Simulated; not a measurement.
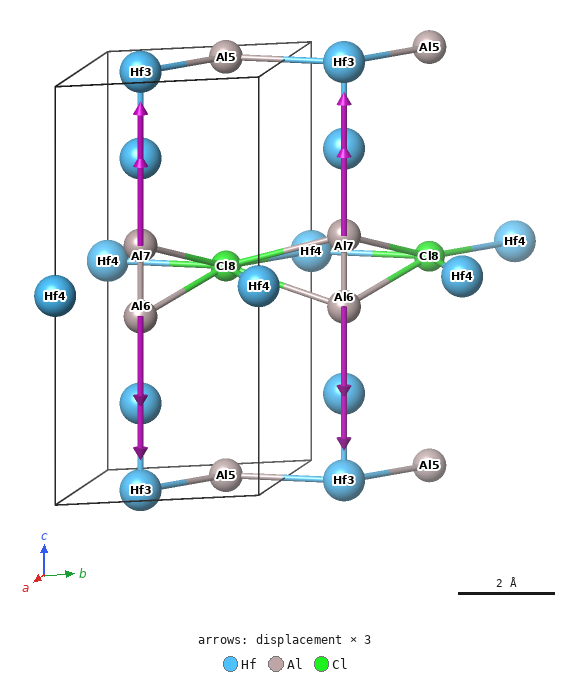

This is a relaxation of a crystal of Hf₄Al₃Cl (a generated structure, set up in P-6m2) (coarse preliminary run). The starting structure is drawn; purple arrows show the displacements (the part carried along by the change of the cell is left out), magnified 3 times.

A ball-and-stick model of the cell of the calculation, repeated 1 × 2 × 1 with one cell outlined, seen slightly off an axis.

These are results of DFT PBE, scalar-relativistic, plane waves, PAW, not measurements. Settings: plane-wave cutoff 420 eV; k-point mesh 6 × 6 × 2; occupations gaussian; smearing width 0.1 eV; no spin polarisation; cell and atoms relaxed; force threshold 0.04 eV/Å; at most 70 steps.

Q: What happened in the run?

A: The largest moves relative to the cell, 0.65 Å, are those of Al atoms. By element the largest moves are Al 0.65 Å, Hf 0.40 Å. Cl stays in place. The drawn cell changes as follows: a = b 4.430 → 4.360 Å (−1.6 %), c 8.904 → 14.187 Å (+59.3 %); the volume changes by +54.4 %. Some distances before and after: Al–Al 1.512 → 3.711 Å, Al–Hf 1.851 → 2.704 Å, Hf–Hf 1.844 → 2.534 Å, Al–Cl 2.667 → 3.127 Å. The space group stays P-6m2 (No. 187). After 17 accepted moves (21 points after the start) the energy has fallen by 4048 meV per atom. Largest force component: 14 eV/Å at the start, 0.019 eV/Å at the end. The pressure goes from 87.82 to 0.06 GPa. The line search rejected the trial step at point 19 of the run, counted from 0. The SCF was repeated 3 times at an unchanged geometry on a basis and grid sized afresh for the cell, which shifted the energy by 125 meV per atom at most.

The PBE cell relaxation behind this (8 atoms in its input) took 6.7 min of wall time on one thread of AMD EPYC 7B13 (Zen 3), with a peak memory of 0.58 GiB. Command: `dft run input.yaml --threads 1 --pin off --max-ram 2560MiB --backend cpu --events-out ev --progress --plain --runs-dir out`. The host was shared with other jobs. The program was a development build.
